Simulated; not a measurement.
## HfTe2 monolayer (1T): modes against uniaxial strain along a, the zigzag direction, with the width clamped

Wanted: the shifts of the zone-centre modes of HfTe2 monolayer (1T) with strain.

Calculated with an electronic-structure code; DFT PBEsol, scalar-relativistic, plane waves, PAW; PAW set soft_1.

### Step 1. The structure

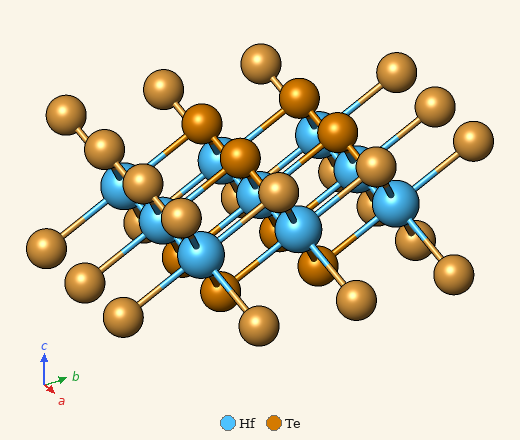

The starting structure, seen slightly off an axis (hafnium blue, tellurium orange). 2×2×1 cells are drawn. Some periodic images of atoms are drawn too.

The cell holds 3 atoms: 1 Hf and 2 Te. Cell: a = 3.950 Å, b = 3.950 Å, c = 30.424 Å, α = 90.0°, β = 90.0°, γ = 120.0°. Vacuum lies along c. The height across the vacuum is the one that the program set for its solve, not the one typed.

Structure file:

```cif
data_structure
_symmetry_space_group_name_H-M 'P 1'
_symmetry_Int_Tables_number 1
_cell_length_a 3.9500
_cell_length_b 3.9500
_cell_length_c 30.4240
_cell_angle_alpha 90.000
_cell_angle_beta 90.000
_cell_angle_gamma 120.000
_cell_volume 411.09
loop_
_atom_site_label
_atom_site_type_symbol
_atom_site_fract_x
_atom_site_fract_y
_atom_site_fract_z
_atom_site_occupancy
Hf1 Hf 0.00000 0.00000 0.32869 1
Te2 Te 0.33333 0.66667 0.38312 1
Te3 Te 0.66667 0.33333 0.27426 1
```

### Step 2. A rough relaxation first

The start is far from rest, so a relaxation with loose tolerances brings it close first. The program lengthens the typed cell of 20.0 Å along the normal to 30.4 Å, as its cut-off of the electrostatics needs, and moves no atom.

The input, input.yaml:

```yaml
crystal:
  lattice:
    - [3.95, 0.0, 0.0]
    - [-1.975, 3.4208, 0.0]
    - [0.0, 0.0, 20.0]
  atoms:
    - { symbol: Hf, position: [0.0, 0.0, 0.5] }
    - { symbol: Te, position: [0.333333, 0.666667, 0.5828] }
    - { symbol: Te, position: [0.666667, 0.333333, 0.4172] }
  periodic: [true, true, false]
kpoints:
  mp_grid: { grid: [6, 6, 1] }
hamiltonian:
  xc: pbesol
  pseudopotentials: { kind: paw, paw: { folder: soft_1 }, xc_functional: pbe }
scf:
  occupations: { method: gaussian, width: 0.1 }
output:
  forces: true
  stress: true
  eigenvalues: true
relax:
  adjacent_minimum: "off"
  f_tol: 0.05
  max_steps: 80
  cell: { stress_2d_tol: 0.02 }
```

Command:

```sh
$ dft run input.yaml --threads 4 --pin off --max-ram 16384MiB --backend cpu --events-out ev --progress --plain --runs-dir out
```

Numbers of over 12 decimals in the logs are rounded to 6 here.

The program printed:

```text
[...]
F+E_penalty+E_count = -29404.30139577 eV   max|allowed force component| = 2.130e-3 eV/Å   (the final SCF, on the basis selected at the relaxed cell)
  cell:  # Å, volume = 399.6400 Å³
    - [3.894583, 0.0, 0]
    - [-1.947292, 3.372808, 0]
    - [0, 0, 30.424]
  atoms:
    - { symbol: Hf, position: [0, 0, 0.328688] }
    - { symbol: Te, position: [0.333333, 0.666667, 0.386933] }
    - { symbol: Te, position: [0.666667, 0.333333, 0.270443] }
[key lines of the parts left out:]
SCF converged after 7 iterations
Free energy (F): -29404.301396 eV
Fermi energy:    -4.824335 eV
P = ½ c Tr σ = -0.0009 N/m
```

Elapsed: 14 s, on 4 threads of Arm Neoverse V1, shared host; peak memory 0.77 GiB.

Relaxation path:

```csv
step,energy less that of the first step (eV),largest force component (eV/Å),volume (Å³)
1,0.0000,0.9038,411.09
2,-0.0034,0.8536,408.51
3,-0.0928,0.0472,404.00
4,-0.0948,0.0143,400.73
5,-0.0950,0.0019,399.64
6*,-0.0944,0.0021,399.64
```

Relaxation steps marked * repeat the geometry before them on a plane-wave basis chosen anew for their cell, so energy and pressure can jump there.

The run keeps the 12 symmetry operations that it works with, so distortions that break them were not tested.

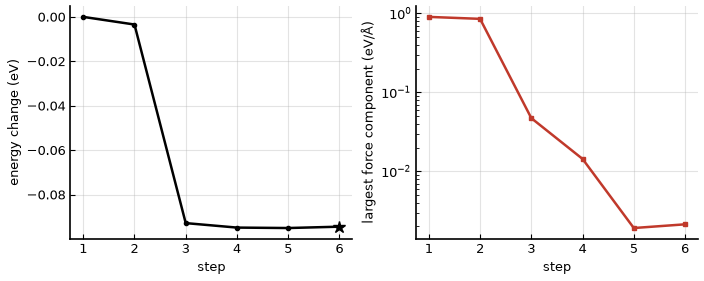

Energy and largest force along the relaxation. Stars mark steps on a basis chosen anew.

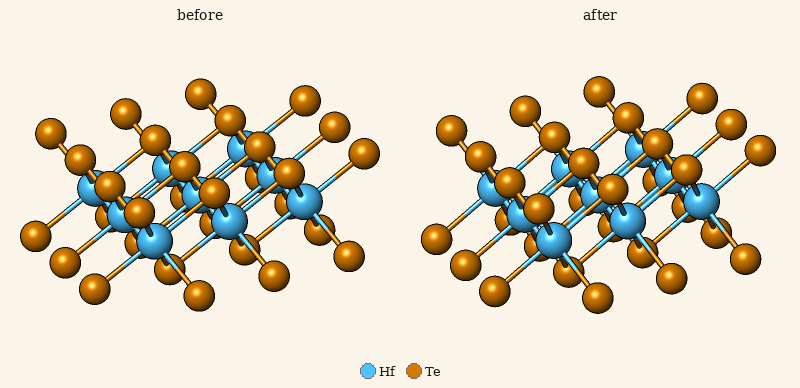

The structure before and after the relaxation, drawn at the same scale.

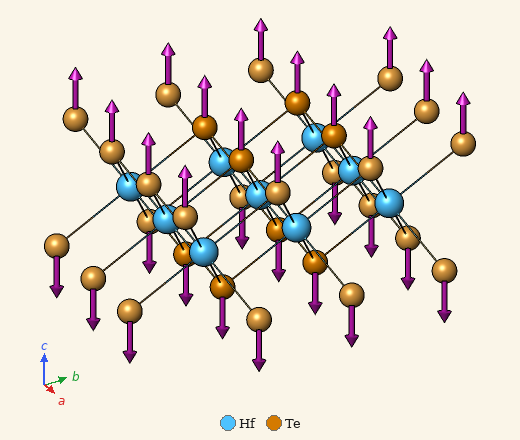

Displacements in the relaxation, exaggerated, measured against the changing cell; the longest in the cell stands for 0.12 Å. 2×2×1 cells are drawn. Some periodic images of atoms are drawn too.

```csv
cell as run,before,after,change
a (Å),3.950,3.895,-1.4 %
b (Å),3.950,3.895,-1.4 %
```

The atoms that moved most (Å, along periodic axes as changes of fractional coordinates times the final cell, across vacuum about the mean position):

```csv
atom,dx,dy,dz,length
Te2,0.000,0.000,0.116,0.116
Te3,0.000,0.000,-0.116,0.116
```

Final coordinates:

```xyz
3
Lattice="3.8946 0.0000 0.0000 -1.9473 3.3728 0.0000 0.0000 0.0000 30.4240" Properties=species:S:1:pos:R:3
Hf    0.0000    0.0000   10.0000
Te    0.0000    2.2485   11.7721
Te    1.9473    1.1243    8.2279
```

Numbers from this step:

```yaml
gap_on_the_k_mesh: 0 eV
area_per_atom: 4.379 Å²
```

The relaxation ends with a largest force component of 0.0021 eV/Å.

### Step 3. Relaxation

The cell and atoms are relaxed, since residual forces and stress would shift the frequencies.

The input, input.yaml:

```yaml
crystal:
  lattice:
    - [3.8945834313, 0.0, 0.0]
    - [-1.9472917157, 3.3728081887, 0.0]
    - [0.0, 0.0, 30.424]
  atoms:
    - { symbol: Hf, position: [0.0, 0.0, 0.328687878] }
    - { symbol: Te, position: [0.3333333333, 0.6666666667, 0.3869332249] }
    - { symbol: Te, position: [0.6666666667, 0.3333333333, 0.2704425311] }
  periodic: [true, true, false]
kpoints:
  mp_grid: { grid: [12, 12, 1] }
hamiltonian:
  xc: pbesol
  pseudopotentials: { kind: paw, paw: { folder: soft_1 }, xc_functional: pbe }
scf:
  occupations: { method: gaussian, width: 0.1 }
output:
  forces: true
  stress: true
  eigenvalues: true
  write_density: true
  write_potential: true
  elf: true
  volumetric_format: npy
relax:
  adjacent_minimum: "off"
  f_tol: 0.005
  max_steps: 80
  cell: { stress_2d_tol: 0.02 }
```

The program printed:

```text
[...]
Crystal: 3 atoms, lattice volume = 399.640 Å³
Basis set: ecut = 420 eV, 7913 PW (Γ), exchange–correlation on 54×54×432 points (8 copies of the dense FFT grid, shifted against one another)
Bands: 35, of which v1, the nominal top of the filled ones, is band 29 counted from 1 (28 counted from 0)
Symmetry: 12 space group operations
[...]
k-points: 19 of 144
[...]
SCF iter  10: F=-29404.317724 eV  HF=-29404.317724 eV  |F-HF|=2.81e-9  |Δ(HF+E_count)|=   4.16e-8  Δρ=2.74e-7  dr2=2.81e-10  ethr=5.58e-12  ⟨swp⟩=10.8  Hψ=5183  notcnv=0
SCF 1 converged in 10 iterations: F = -29404.317724 eV  dr2 = 2.81e-10
[...]
relax step   1: F+E_penalty+E_count = -29404.31772397 eV  Δ(F+E_penalty+E_count) = +0.000e0 eV  max|allowed force component| = 3.117e-2 eV/Å  Δτ_max = 0.0000 Å  P = -0.174 N/m  Ω = 399.640 Å³  fix = [c, alpha, beta]  reactions: c -0.000 N/m  (10 SCF iters, dr2 threshold 1.00e-7 eV, accepted)
Crystal: 3 atoms, lattice volume = 396.981 Å³
Basis set: ecut = 420 eV, 7853 PW (Γ), exchange–correlation on 54×54×432 points (8 copies of the dense FFT grid, shifted against one another)
[...]
SCF iter   5: F=-29404.318306 eV  HF=-29404.318306 eV  |F-HF|=1.76e-8  |Δ(HF+E_count)|=   3.12e-8  Δρ=3.38e-6  dr2=5.40e-8  ethr=1.05e-10  ⟨swp⟩=20.8  Hψ=7309  notcnv=0
SCF 2 converged in 5 iterations: F = -29404.318306 eV  dr2 = 5.40e-8
relax step   2: F+E_penalty+E_count = -29404.31830586 eV  Δ(F+E_penalty+E_count) = -5.819e-4 eV  max|allowed force component| = 6.904e-2 eV/Å  Δτ_max = 0.0166 Å  P = -0.206 N/m  Ω = 396.981 Å³  energy of the carried Pulay correction = +1.402e-4 eV  fix = [c, alpha, beta]  reactions: c -0.000 N/m  (5 SCF iters, dr2 threshold 6.07e-8 eV, accepted)
Crystal: 3 atoms, lattice volume = 396.990 Å³
[...]
SCF iter   5: F=-29404.318786 eV  HF=-29404.318786 eV  |F-HF|=1.79e-8  |Δ(HF+E_count)|=   1.20e-8  Δρ=1.77e-6  dr2=9.77e-9  ethr=1.71e-10  ⟨swp⟩=11.6  Hψ=5861  notcnv=0
SCF 3 converged in 5 iterations: F = -29404.318786 eV  dr2 = 9.77e-9
relax step   3: F+E_penalty+E_count = -29404.31878570 eV  Δ(F+E_penalty+E_count) = -4.798e-4 eV  max|allowed force component| = 1.403e-2 eV/Å  Δτ_max = 0.0058 Å  P = -0.091 N/m  Ω = 396.990 Å³  energy of the carried Pulay correction = +1.398e-4 eV  fix = [c, alpha, beta]  reactions: c -0.000 N/m  (5 SCF iters, dr2 threshold 2.98e-7 eV, accepted)
[...]
relax step   4: F+E_penalty+E_count = -29404.31888766 eV  Δ(F+E_penalty+E_count) = -1.020e-4 eV  max|allowed force component| = 1.712e-4 eV/Å  Δτ_max = 0.0001 Å  P = -0.013 N/m  Ω = 396.362 Å³  energy of the carried Pulay correction = +1.731e-4 eV  fix = [c, alpha, beta]  reactions: c -0.000 N/m  (5 SCF iters, dr2 threshold 1.23e-8 eV, accepted)
[...]
SCF iter   1: F=—  HF=-29404.318628 eV  |F-HF|=—  |Δ(HF+E_count)|=         —  Δρ=7.21e-6  dr2=1.34e-7  ethr=4.04e-7  ⟨swp⟩=6.5  Hψ=6546  notcnv=0
eigensolver tolerance schedule: the retry pair's looser diagonalisation over-reported the residual by 1742.60 of it (diagonalisation noise at 0.29 of the residual, at the tolerance the schedule requests for it); recorded, not acted on — ethr = c·dr2/N_el stays at c = 1.0e-1
[...]
SCF iter   2: F=—  HF=-29404.318707 eV  |F-HF|=—  |Δ(HF+E_count)|=   7.92e-5  Δρ=1.09e-5  dr2=5.02e-7  ethr=2.32e-10  ⟨swp⟩=5.5  Hψ=2429  notcnv=0
[...]
SCF iter   8: F=-29404.318707 eV  HF=-29404.318707 eV  |F-HF|=1.27e-10  |Δ(HF+E_count)|=  8.00e-11  Δρ=1.26e-8  dr2=6.74e-13  ethr=1.00e-12  ⟨swp⟩=14.1  Hψ=4683  notcnv=0
SCF 5 converged in 8 iterations: F = -29404.318707 eV  dr2 = 6.74e-13
relax step   5: F+E_penalty+E_count = -29404.31870690 eV  Δ(F+E_penalty+E_count) = +1.808e-4 eV  max|allowed force component| = 2.418e-4 eV/Å  Δτ_max = 0.0000 Å  P = -0.013 N/m  Ω = 396.362 Å³  fix = [c, alpha, beta]  reactions: c -0.000 N/m  stress off target by 1.34e-2 N/m on what of the cell is left free  SCF on the basis re-selected at this cell (its energy is not comparable with the rows above)  (8 SCF iters)
[...]
WARN: The input density's exchange-correlation potential varies sharply where the density is thin. Do not read a vacuum level from v_tot or v_xc, or from such a field of the output density. On a cell that repeats whose density bears no net charge and no dipole along the vacuum's axis use v_es (v_loc + v_h of the components); under efield.dipole_correction with no amplitude use v_es + v_field, which holds any external [...]
SCF converged after 8 iterations
Free energy (F): -29404.318707 eV
[...]
Internal energy: -29404.314656 eV  (E = F + TS)
E sigma→0 (E₀):  -29404.316681 eV
Entropy (-TS):   -0.004051 eV (-1.350 meV/atom)
Fermi energy:    -4.760713 eV
[...]
--- Forces (eV/Å), atoms counted from 1 ---
  atom   1  Hf     0.00000000     0.00000000     0.00000000
  atom   2  Te     0.00000000    -0.00000000     0.00024185
  atom   3  Te    -0.00000000     0.00000000    -0.00024185
  max |Σ_I F_I| component: 6.94e-18 eV/Å
--- 2D stress c σ (N/m, compression-positive) ---
       -0.013399      -0.000000       0.000000
       -0.000000      -0.013399      -0.000000
        0.000000      -0.000000      -0.000000
  P = ½ c Tr σ = -0.0134 N/m
--- Band table (eV; the first three rows and the last of 19) ---
  k-point 0: bands = [... 25 lower, -6.6932, -6.3011, -4.1975, -4.1975, -3.8200, -3.7561, -3.7561, -0.8092, ... 2 higher]
  k-point 1: bands = [... 25 lower, -6.6701, -6.0146, -5.0767, -4.6372, -3.8562, -3.3259, -3.3216, -0.9685 (-0.9685°), ... 2 higher]
  k-point 2: bands = [... 25 lower, -6.6278, -6.3358, -5.8076, -5.1491, -4.0676, -2.9713, -2.8410, -1.4291 (-1.4291°), ... 2 higher]
  k-point 18: bands = [... 25 lower, -8.5185, -7.3725, -6.9910, -6.9910, -3.0530, -2.6431, -2.6431, -0.7602, ... 2 higher]
  ° read free of the cell's end (the report's vacuum.weakly_bound_levels)
--- Relaxed structure (4 steps of the walk, 4 accepted, 1 SCFs on fresh bases) ---
[...]
cell:  # Å, volume = 396.3620 Å³
    - [3.878578, 2.874880433854596e-11, 0]
    - [-1.939289, 3.358947, 0]
    - [0, 0, 30.424]
  atoms:
    - { symbol: Hf, position: [0, 0, 0.328688] }
    - { symbol: Te, position: [0.333333, 0.666667, 0.387283] }
    - { symbol: Te, position: [0.666667, 0.333333, 0.270093] }
```

Run time: 30 s. Hardware: 4 threads; peak memory 0.85 GiB; 1.9 min of CPU time.

Relaxation path:

```csv
step,energy less that of the first step (eV),largest force component (eV/Å),volume (Å³)
1,0.0000,0.0312,399.64
2,-0.0006,0.0690,396.98
3,-0.0011,0.0140,396.99
4,-0.0012,0.0002,396.36
5*,-0.0010,0.0002,396.36
```

Relaxation steps marked * repeat the geometry before them on a plane-wave basis chosen anew for their cell, so energy and pressure can jump there.

The run keeps the 12 symmetry operations that it works with, so distortions that break them were not tested.

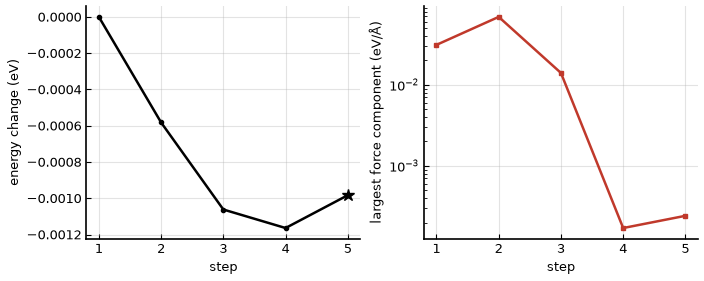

Energy and largest force along the relaxation. Stars mark steps on a basis chosen anew.

```csv
cell as run,before,after,change
a (Å),3.895,3.879,-0.4 %
b (Å),3.895,3.879,-0.4 %
```

The atoms that moved most (Å, along periodic axes as changes of fractional coordinates times the final cell, across vacuum about the mean position):

```csv
atom,dx,dy,dz,length
Te2,0.000,0.000,0.011,0.011
Te3,0.000,0.000,-0.011,0.011
```

The relaxed structure:

```cif
data_structure
_symmetry_space_group_name_H-M 'P 1'
_symmetry_Int_Tables_number 1
_cell_length_a 3.8786
_cell_length_b 3.8786
_cell_length_c 30.4240
_cell_angle_alpha 90.000
_cell_angle_beta 90.000
_cell_angle_gamma 120.000
_cell_volume 396.36
loop_
_atom_site_label
_atom_site_type_symbol
_atom_site_fract_x
_atom_site_fract_y
_atom_site_fract_z
_atom_site_occupancy
Hf1 Hf 0.00000 0.00000 0.32869 1
Te2 Te 0.33333 0.66667 0.38728 1
Te3 Te 0.66667 0.33333 0.27009 1
```

This step gave:

```yaml
area_per_atom: 4.343 Å²
```

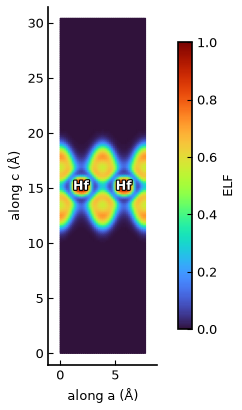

ELF in the ac plane at fractional y = 0.000, with atoms of Hf within 0.2 Å of it. It is the smooth field of the valence electrons, not physical close to the nuclei. The map starts off the cell's origin, so that atoms lie inside it.

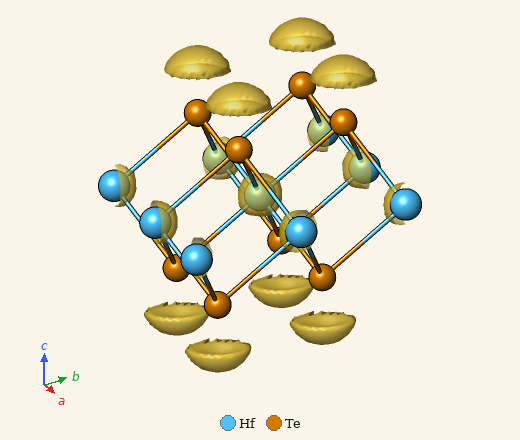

Surface of ELF = 0.78. 2×2×1 cells are drawn.

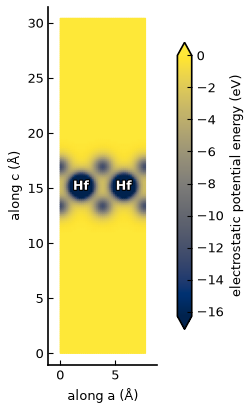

Electrostatic potential energy in the ac plane at fractional y = 0.000, with atoms of Hf within 0.2 Å of it. With pseudopotentials it is smooth inside the atoms' cores, unlike the true potential. The map starts off the cell's origin, so that atoms lie inside it.

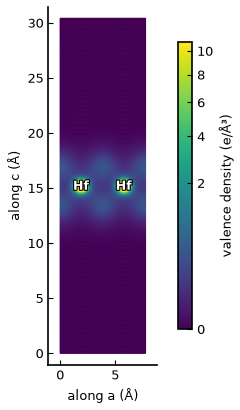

Valence density in the ac plane at fractional y = 0.000, with atoms of Hf within 0.2 Å of it. It is the smooth field of the valence electrons, not physical close to the nuclei. The map starts off the cell's origin, so that atoms lie inside it. The colour scale is stretched toward low values.

The cell shrank by 0.4 % in its periodic edges. First to last step the energy falls by 0.001 eV, across changes of basis; the largest move, 0.011 Å, is that of Te2 and 1 other atom alike.

### Step 4. Tight relaxation

Phonons need small forces and stress, so the relaxation is finished with tight tolerances on 12×12×1 k points.

input.yaml, the sections that differ from step 3:

```yaml
crystal:
  lattice:
    - [3.8785781719, 0.0, 0.0]
    - [-1.939289086, 3.3589472274, 0.0]
    - [0.0, 0.0, 30.424]
  atoms:
    - { symbol: Hf, position: [0.0, 0.0, 0.328687878] }
    - { symbol: Te, position: [0.3333333333, 0.6666666667, 0.3872831762] }
    - { symbol: Te, position: [0.6666666667, 0.3333333333, 0.2700925798] }
  periodic: [true, true, false]
scf:
  occupations: { method: methfessel_paxton, width: 0.2 }
output:
  forces: true
  stress: true
  eigenvalues: true
relax:
  adjacent_minimum: "off"
  f_tol: 0.001
  max_steps: 60
  cell: { stress_2d_tol: 0.002 }
# kpoints, hamiltonian: as in step 3
```

The program printed:

```text
[...]
Crystal: 3 atoms, lattice volume = 396.362 Å³
Basis set: ecut = 420 eV, 7829 PW (Γ), exchange–correlation on 54×54×432 points (8 copies of the dense FFT grid, shifted against one another)
Bands: 35, of which v1, the nominal top of the filled ones, is band 29 counted from 1 (28 counted from 0)
Symmetry: 12 space group operations
[...]
k-points: 19 of 144
[...]
° read free of the cell's end (the report's vacuum.weakly_bound_levels)
--- Relaxed structure (5 steps of the walk, 4 accepted, 1 SCFs on fresh bases) ---
[...]
cell:  # Å, volume = 396.7108 Å³
    - [3.880284, 2.8880273286650298e-11, 0]
    - [-1.940142, 3.360425, 0]
    - [0, 0, 30.424]
  atoms:
    - { symbol: Hf, position: [0, 0, 0.328688] }
    - { symbol: Te, position: [0.333333, 0.666667, 0.387239] }
    - { symbol: Te, position: [0.666667, 0.333333, 0.270137] }
[key lines of the parts left out:]
SCF converged after 9 iterations
Free energy (F): -29404.317226 eV
Fermi energy:    -4.760968 eV
P = ½ c Tr σ = 0.0003 N/m
```

Wall time 33 s (4 threads); peak memory 0.86 GiB.

Little changed from the start: no atom moved by 0.005 Å and no cell edge by 0.1 %.

This step gave:

```yaml
area_per_atom: 4.346 Å²
```

The largest force component left is 0.0058 meV/Å, within the tolerances set.

(Continued in part 2 of 2.)

[Logs are printed without paths, hosts, clocks, repeated set-up lines and the standing remarks that a program may print on its own settings, such as how far it seeks lower states.]

[Hosts, paths, dates, database ids (printed as entryN), source tags and the programs' standing remarks are cut or masked in the printed files.]
